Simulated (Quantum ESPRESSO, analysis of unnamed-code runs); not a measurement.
**SiC (P6_3mc):V_Si-V_C (Si site 2) axial, the line between charges +1/0 (Quantum ESPRESSO)**

How strongly does a change of charge (+1/0) at V_Si-V_C (Si site 2) axial couple to the lattice of SiC (P6_3mc)? Model: a cell of 96 host atoms with 1 Si and 1 C taken out.

Main program and level: Quantum ESPRESSO 7.5; Quantum ESPRESSO plane-wave DFT, PBE, GBRV 1.5 PBE potentials; two charge states of a defect supercell and the line between their minima.

## Step 1: Starting point

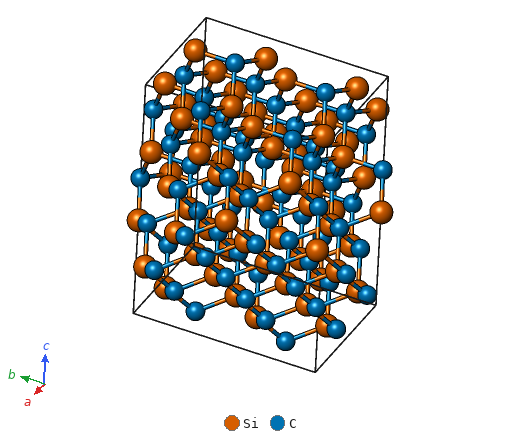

Start, viewed from a free direction; silicon orange, carbon blue. Some periodic images of atoms are drawn too.

The cell holds 94 atoms: 47 Si and 47 C. Its edges and angles: a = 10.714 Å, b = 10.714 Å, c = 10.126 Å, α = 90.0°, β = 90.0°, γ = 120.0°. It derives from SiC. Nearest the centre at fractional (0.667, 0.500, 0.844): Si83 at 2.35 Å, Si81 at 2.38 Å, C87 at 2.39 Å, Si59 at 2.39 Å, C65 at 2.39 Å, C89 at 2.40 Å, Si79 at 3.20 Å, C72 at 3.21 Å. The cell carries charge +1.

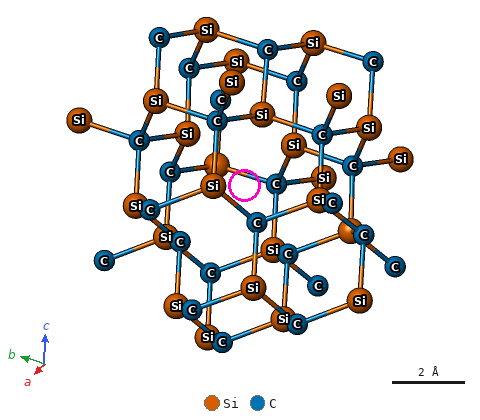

The atoms within 5 Å of the centre. A ring marks the centre wherever it is empty.

The host's cell was relaxed beforehand at this level; the supercell's shortest repeat is 10.1 Å, and it is sampled at the zone centre.

## Step 2: Relaxation at charge +1

Each charge is relaxed from slightly displaced atoms, without symmetry and at a held total moment; a net charge is offset by a uniform background.

Contents of pw.in:

```
&CONTROL
  calculation = 'relax'
  prefix = 'pwscf'
  outdir = './tmp'
  pseudo_dir = './pseudo'
  tprnfor = .true.
  disk_io = 'low'
  nstep = 90
  forc_conv_thr = 0.00047
  etot_conv_thr = 0.0001
/
&SYSTEM
  ibrav = 0
  nat = 94
  ntyp = 2
  ecutwfc = 45
  ecutrho = 360
  nbnd = 196
  occupations = 'smearing'
  smearing = 'fd'
  degauss = 0.00073499
  nspin = 2
  starting_magnetization(1) = 0.125
  starting_magnetization(2) = 0.125
  tot_magnetization = 1
  tot_charge = 1
  nosym = .true.
/
&ELECTRONS
  conv_thr = 9d-08
  electron_maxstep = 100
  mixing_beta = 0.3
/
&IONS
  ion_dynamics = 'bfgs'
/
ATOMIC_SPECIES
Si    28.0850 si_pbe_v1.uspp.F.UPF
C     12.0110 c_pbe_v1.2.uspp.F.UPF
CELL_PARAMETERS angstrom
   9.2789680292    5.3572145587    0.0000000000
  -9.2789680292    5.3572145587    0.0000000000
   0.0000000000    0.0000000000   10.1255594707
ATOMIC_POSITIONS crystal
Si     0.0004192325    0.0004172438    0.4994454690
Si     0.1653102889    0.3334166499    0.4983825519
[... 6 atom lines left out ...]
Si     0.3331983322    0.3329449331    0.7461683544
[... 2 atom lines left out ...]
Si     0.3341648050    0.1688056714    0.9986529261
[... 5 atom lines left out ...]
C      0.3324682940    0.1677403487    0.6881542459
[... 5 atom lines left out ...]
C      0.3335966929    0.3348812775    0.9349910973
[... 6 atom lines left out ...]
Si     0.0009162061    0.6676219007    0.7493931987
[... 2 atom lines left out ...]
Si    -0.0020713767    0.5012188528    0.9985160553
[... 5 atom lines left out ...]
C      0.0006674065    0.5020543438    0.6875854719
[... 5 atom lines left out ...]
C      0.0010731768    0.6654092370    0.9375368877
[... 3 atom lines left out ...]
Si     0.6678943930    0.3348101513    0.4998713158
[... 1 atom line left out ...]
Si     0.4994810666    0.3328015353    0.2494525161
[... 2 atom lines left out ...]
Si     0.4991018625    0.1634935889    0.7495877771
[... 1 atom line left out ...]
Si     0.8334144014    0.3334522981    0.7487822074
[... 1 atom line left out ...]
Si     0.6640683611    0.3325265968    1.0018276641
[... 2 atom lines left out ...]
C      0.6662106550    0.3333653085    0.1873312416
[... 2 atom lines left out ...]
C      0.6672508370    0.3323551848    0.6881026847
[... 4 atom lines left out ...]
C      0.4997787107    0.1691752131    0.9364390282
[... 1 atom line left out ...]
C      0.8319908931    0.3354017994    0.9380084204
Si     0.4998552704    0.5002526255    0.4985768092
[... 1 atom line left out ...]
Si     0.8327128850    0.6687030030    0.4997606208
[... 1 atom line left out ...]
Si     0.6646178786    0.6662328924    0.2501862972
Si     0.8331989571    0.5011313501    0.2504001343
Si     0.4996870176    0.6630798902    0.7512120195
Si     0.8332413607    0.8333860216    0.7477488536
Si     0.5006684970    0.5014124275    0.9997270243
Si     0.6663251833    0.8328608209    1.0015595869
Si     0.8302354368    0.6636034818    0.9988239717
C      0.4938567091    0.4970393852    0.1865130099
[... 1 atom line left out ...]
C      0.8341558222    0.6690098524    0.1875318306
C      0.4999639513    0.4998863577    0.6873568243
C      0.6680912434    0.8334559243    0.6876194831
C      0.8332059469    0.6682251385    0.6862862948
[... 1 atom line left out ...]
C      0.6648062401    0.6648181370    0.4404957143
C      0.8338647417    0.4981705762    0.4390880136
C      0.4966471418    0.6627016546    0.9383136067
C      0.8334002529    0.8334994176    0.9363473851
K_POINTS gamma
```

Command:

```
OMP_NUM_THREADS=1 mpirun -n 4 pw.x -in pw.in > pw.out
```

Log:

```text
[shortened: banners, details of potentials and solvers, and blank lines are left out]
     gamma-point specific algorithms are used
     one sub-group per band group will be used
     scalapack distributed-memory algorithm (size of sub-group:  2*  2 procs)
     bravais-lattice index     =            0
     lattice parameter (alat)  =      20.2473  a.u.
     unit-cell volume          =    6793.3555 (a.u.)^3
     number of atoms/cell      =           94
     number of atomic types    =            2
     number of electrons       =       375.00 (up: 188.00, down: 187.00)
     number of Kohn-Sham states=          196
     kinetic-energy cutoff     =      45.0000  Ry
     charge density cutoff     =     360.0000  Ry
     scf convergence threshold =      9.0E-08
     mixing beta               =       0.3000
     number of iterations used =            8  plain     mixing
     energy convergence thresh.=      1.0E-04
     force convergence thresh. =      4.7E-04
     Exchange-correlation= SLA  PW   PBE  PBE
                           (   1   4   3   4   0   0   0)
     nstep                     =           90
     crystal axes: (cart. coord. in units of alat)
               a(1) = (   0.866025   0.500000   0.000000 )
               a(2) = (  -0.866025   0.500000   0.000000 )
               a(3) = (   0.000000   0.000000   0.945040 )
     PseudoPot. # 1 for Si read from file:
     si_pbe_v1.uspp.F.UPF
     Pseudo is Ultrasoft + core correction, Zval =  4.0
[...]
PseudoPot. # 2 for C  read from file:
     c_pbe_v1.2.uspp.F.UPF
     Pseudo is Ultrasoft + core correction, Zval =  4.0
     atomic species   valence    mass     pseudopotential
     Si                4.00    28.08500     Si( 1.00)
     C                 4.00    12.01100     C ( 1.00)
     Starting magnetic structure
     atomic species   magnetization
     Si              0.125
     C               0.125
     No symmetry found
     site n.     atom                  positions (alat units)
         1        Si     tau(   1) = (   0.0000017   0.0004182   0.4719957  )
         2        Si     tau(   2) = (  -0.1455844   0.2493635   0.4709912  )
         3        Si     tau(   3) = (   0.1444218   0.2518763   0.4716904  )
         4        Si     tau(   4) = (  -0.2895438   0.1673524   0.2366620  )
[...]
number of k points=     1  Fermi-Dirac smearing, width (Ry)=  0.0007
                       cart. coord. in units 2pi/alat
        k(    1) = (   0.0000000   0.0000000   0.0000000), wk =   1.0000000
     Dense  grid:   391780 G-vectors     FFT dimensions: ( 125, 125, 120)
     Smooth grid:   138611 G-vectors     FFT dimensions: (  90,  90,  81)
     Generating pointlists ...
     new r_m :   0.0706 (alat units)  1.4291 (a.u.) for type    1
     new r_m :   0.0706 (alat units)  1.4291 (a.u.) for type    2
     starting charge     375.9665, renormalised to     375.0000
     Self-consistent Calculation
     iteration #  1     ecut=    45.00 Ry     beta= 0.30
     total energy              =    -990.22330114 Ry
     estimated scf accuracy    <      21.76158340 Ry
     total magnetization       =     1.00 Bohr mag/cell
     absolute magnetization    =     3.15 Bohr mag/cell
     iteration #  2     ecut=    45.00 Ry     beta= 0.30
     total energy              =    -991.55497256 Ry
     estimated scf accuracy    <       3.87528920 Ry
     total magnetization       =     1.00 Bohr mag/cell
[...]
[... 117 further cycles ...]
     iteration #  7     ecut=    45.00 Ry     beta= 0.30
     total energy              =    -992.65236633 Ry
     estimated scf accuracy    <          2.7E-09 Ry
     total magnetization       =     1.00 Bohr mag/cell
     absolute magnetization    =     2.49 Bohr mag/cell
     iteration #  8     ecut=    45.00 Ry     beta= 0.30
     Magnetic moment per site  (integrated on atomic sphere of radius R)
     atom   1 (R=0.071)  charge=  0.8411  magn= -0.0003
     atom   2 (R=0.071)  charge=  0.8415  magn=  0.0003
     atom   3 (R=0.071)  charge=  0.8414  magn=  0.0001
     atom   4 (R=0.071)  charge=  0.8403  magn= -0.0001
[...]
End of self-consistent calculation
 ------ SPIN UP ------------
          k = 0.0000 0.0000 0.0000 ( 17331 PWs)   bands (ev):
    -6.2565  -5.1164  -5.0732  -4.9359  -4.9206  -4.9153  -4.9082  -4.8953
    -4.6007  -3.8508  -3.8204  -3.7986  -3.7936  -3.7911  -3.7901  -3.7842
    -3.7677  -3.7597  -3.7517  -3.5010  -3.3382  -2.9289  -2.9179  -2.7858
    -2.7149  -2.4190  -2.4165  -2.1611  -2.1427  -2.1277  -2.0808  -1.8859
[...]
------ SPIN DOWN ----------
          k = 0.0000 0.0000 0.0000 ( 17331 PWs)   bands (ev):
    -6.2486  -5.1057  -5.0684  -4.9275  -4.9143  -4.9075  -4.8909  -4.8895
    -4.5887  -3.8343  -3.8057  -3.7901  -3.7879  -3.7862  -3.7814  -3.7673
    -3.7641  -3.7505  -3.7309  -3.4858  -3.3155  -2.9191  -2.9007  -2.7655
    -2.6951  -2.4152  -2.4131  -2.1510  -2.1161  -2.1106  -2.0705  -1.8754
[...]
the spin up/dw Fermi energies are     9.7588    9.4761 ev
!    total energy              =    -992.65236633 Ry
     estimated scf accuracy    <          6.4E-10 Ry
     smearing contrib. (-TS)   =      -0.00000000 Ry
     internal energy E=F+TS    =    -992.65236633 Ry
     The total energy is F=E-TS. E is the sum of the following terms:
     one-electron contribution =     215.80547310 Ry
     hartree contribution      =     126.00300362 Ry
     xc contribution           =    -379.28921778 Ry
     ewald contribution        =    -955.17162527 Ry
     total magnetization       =     1.00 Bohr mag/cell
     absolute magnetization    =     2.49 Bohr mag/cell
     convergence has been achieved in   8 iterations
     Forces acting on atoms (cartesian axes, Ry/au):
     atom    1 type  1   force =     0.00047998    0.00006063    0.00000310
     atom    2 type  1   force =    -0.00060296    0.00020541   -0.00011011
     atom    3 type  1   force =    -0.00003637    0.00021492   -0.00000562
     atom    4 type  1   force =    -0.00007105   -0.00015004   -0.00020574
[...]
Total force =     0.003226     Total SCF correction =     0.000020
     Energy error            =      2.7E-05 Ry
     Gradient error          =      6.0E-04 Ry/Bohr
     number of scf cycles    =  11
     number of bfgs steps    =  10
     energy             old  =    -992.6523388945 Ry
     energy             new  =    -992.6523663320 Ry
     CASE: energy            _new < energy            _old
     new trust radius        =       0.0025619027 bohr
     new conv_thr            =       0.0000000009 Ry
ATOMIC_POSITIONS (crystal)
Si              -0.0006465360       -0.0000537907        0.4999472897
Si               0.1669561372        0.3332054211        0.4999563646
Si               0.3325325998        0.1661006889        0.4999095199
Si               0.0000782064        0.3334972200        0.2501983562
[...]
Generating pointlists ...
     Self-consistent Calculation
     iteration #  1     ecut=    45.00 Ry     beta= 0.30
     total energy              =    -992.65237945 Ry
     estimated scf accuracy    <       0.00000775 Ry
     total magnetization       =     1.00 Bohr mag/cell
     absolute magnetization    =     2.49 Bohr mag/cell
     iteration #  2     ecut=    45.00 Ry     beta= 0.30
     total energy              =    -992.65237969 Ry
     estimated scf accuracy    <       0.00000184 Ry
     total magnetization       =     1.00 Bohr mag/cell
[...]
iteration #  7     ecut=    45.00 Ry     beta= 0.30
     total energy              =    -992.65238002 Ry
     estimated scf accuracy    <          1.2E-09 Ry
     total magnetization       =     1.00 Bohr mag/cell
     absolute magnetization    =     2.49 Bohr mag/cell
     iteration #  8     ecut=    45.00 Ry     beta= 0.30
     Magnetic moment per site  (integrated on atomic sphere of radius R)
     atom   1 (R=0.071)  charge=  0.8410  magn= -0.0003
     atom   2 (R=0.071)  charge=  0.8415  magn=  0.0003
     atom   3 (R=0.071)  charge=  0.8415  magn=  0.0001
     atom   4 (R=0.071)  charge=  0.8403  magn= -0.0001
[...]
End of self-consistent calculation
 ------ SPIN UP ------------
          k = 0.0000 0.0000 0.0000 ( 17331 PWs)   bands (ev):
    -6.2566  -5.1162  -5.0734  -4.9362  -4.9209  -4.9156  -4.9084  -4.8953
    -4.6001  -3.8509  -3.8206  -3.7988  -3.7934  -3.7915  -3.7903  -3.7846
    -3.7682  -3.7601  -3.7519  -3.5005  -3.3383  -2.9290  -2.9179  -2.7860
    -2.7151  -2.4192  -2.4168  -2.1613  -2.1426  -2.1271  -2.0810  -1.8860
[...]
------ SPIN DOWN ----------
          k = 0.0000 0.0000 0.0000 ( 17331 PWs)   bands (ev):
    -6.2487  -5.1055  -5.0685  -4.9278  -4.9145  -4.9077  -4.8913  -4.8895
    -4.5882  -3.8345  -3.8057  -3.7903  -3.7883  -3.7866  -3.7813  -3.7677
    -3.7645  -3.7506  -3.7312  -3.4854  -3.3156  -2.9190  -2.9007  -2.7659
    -2.6953  -2.4154  -2.4134  -2.1511  -2.1158  -2.1105  -2.0707  -1.8750
[...]
the spin up/dw Fermi energies are     9.7590    9.4762 ev
!    total energy              =    -992.65238002 Ry
     estimated scf accuracy    <          3.8E-10 Ry
     smearing contrib. (-TS)   =      -0.00000000 Ry
     internal energy E=F+TS    =    -992.65238002 Ry
     The total energy is F=E-TS. E is the sum of the following terms:
     one-electron contribution =     215.78123817 Ry
     hartree contribution      =     126.01500399 Ry
     xc contribution           =    -379.29066382 Ry
     ewald contribution        =    -955.15795836 Ry
     total magnetization       =     1.00 Bohr mag/cell
     absolute magnetization    =     2.49 Bohr mag/cell
     convergence has been achieved in   8 iterations
     Forces acting on atoms (cartesian axes, Ry/au):
     atom    1 type  1   force =     0.00020375   -0.00002654    0.00010066
     atom    2 type  1   force =    -0.00031779    0.00011043   -0.00007408
     atom    3 type  1   force =    -0.00002429    0.00033752   -0.00004431
     atom    4 type  1   force =    -0.00005214   -0.00010124   -0.00019184
[...]
Total force =     0.002340     Total SCF correction =     0.000013
     Energy error            =      1.4E-05 Ry
     Gradient error          =      4.0E-04 Ry/Bohr
     bfgs converged in  12 scf cycles and  11 bfgs steps
     (criteria: energy <  1.0E-04 Ry, force <  4.7E-04 Ry/Bohr)
     End of BFGS Geometry Optimization
     Final energy             =    -992.6523800174 Ry
Begin final coordinates
ATOMIC_POSITIONS (crystal)
Si              -0.0006465360       -0.0000537907        0.4999472897
Si               0.1669561372        0.3332054211        0.4999563646
Si               0.3325325998        0.1661006889        0.4999095199
Si               0.0000782064        0.3334972200        0.2501983562
[...]
End final coordinates
   JOB DONE.
```

The job ended after 26 min (4 MPI ranks of Arm Neoverse V2, shared host; peak memory 2.8 GiB; 1.7 h of CPU time).

The steps of the relaxation:

| step | energy less that of the first step (eV) |
| --- | --- |
| 0 | 0.0000 |
| 1 | -0.9051 |
| 2 | -1.1207 |
| 3 | -1.1951 |
| 4 | -1.2518 |
| 5 | -1.2712 |
| 6 | -1.2816 |
| 7 | -1.2862 |
| 8 | -1.2883 |
| 9 | -1.2891 |
| 10 | -1.2894 |
| 11 | -1.2896 |

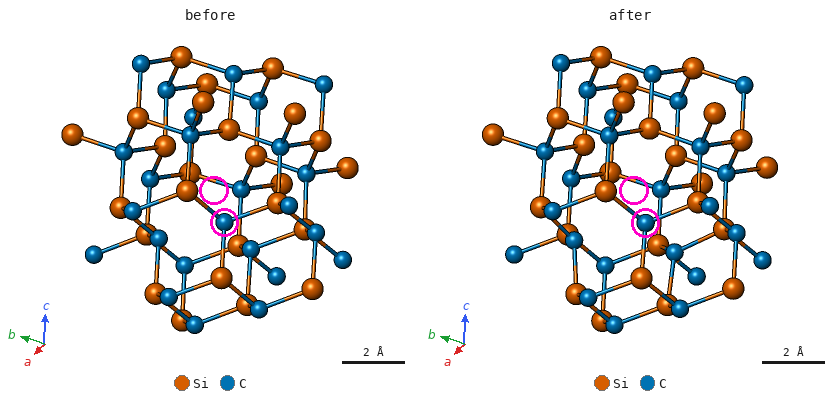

Before and after: the atoms that start within 5 Å of the centre. C87, which moves most, is ringed if it is among them. A ring with no atom in it marks the empty centre.

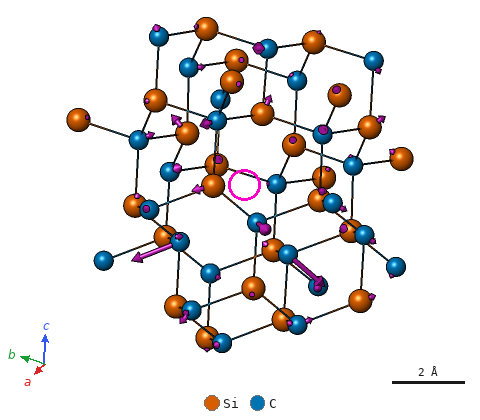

Displacements in the relaxation near the centre, exaggerated; the longest in the cell stands for 0.18 Å. A ring marks the centre wherever it is empty.

The atoms that moved most (Å):

| atom | dx | dy | dz | length |
| --- | --- | --- | --- | --- |
| C87 | -0.139 | -0.078 | -0.073 | 0.175 |
| C65 | 0.119 | -0.095 | -0.076 | 0.170 |
| C89 | -0.002 | 0.159 | -0.059 | 0.169 |
| C84 | 0.037 | 0.053 | 0.015 | 0.067 |
| Si83 | -0.006 | 0.041 | 0.047 | 0.063 |
| C93 | 0.025 | 0.053 | -0.005 | 0.058 |
| Si35 | -0.013 | -0.046 | 0.020 | 0.052 |
| Si79 | -0.022 | 0.043 | -0.017 | 0.051 |

Levels next to the filling edge at the end (bands from 1, the run's own zero):

| spin | band | energy (eV) | filled by count |
| --- | --- | --- | --- |
| up | 184 | 8.576 | yes |
| up | 185 | 8.801 | yes |
| up | 186 | 8.886 | yes |
| up | 187 | 8.954 | yes |
| up | 188 | 9.262 | yes |
| up | 189 | 9.999 | no |
| up | 190 | 11.125 | no |
| up | 191 | 11.151 | no |
| up | 192 | 11.358 | no |
| up | 193 | 11.489 | no |
| down | 183 | 8.372 | yes |
| down | 184 | 8.677 | yes |
| down | 185 | 8.891 | yes |
| down | 186 | 8.921 | yes |
| down | 187 | 8.970 | yes |
| down | 188 | 9.920 | no |
| down | 189 | 10.423 | no |
| down | 190 | 11.152 | no |
| down | 191 | 11.153 | no |
| down | 192 | 11.363 | no |

First to last step the energy falls by 1.290 eV; the largest move, 0.18 Å, is that of C87.

(Part 1 of 2 ends here.)

[Logs are printed without paths, hosts, clocks, repeated set-up lines and the standing remarks that a program may print on its own settings, such as how far it seeks lower states.]

[Hosts, paths, dates, database ids (printed as entryN), source tags and the programs' standing remarks are cut or masked in the printed files.]
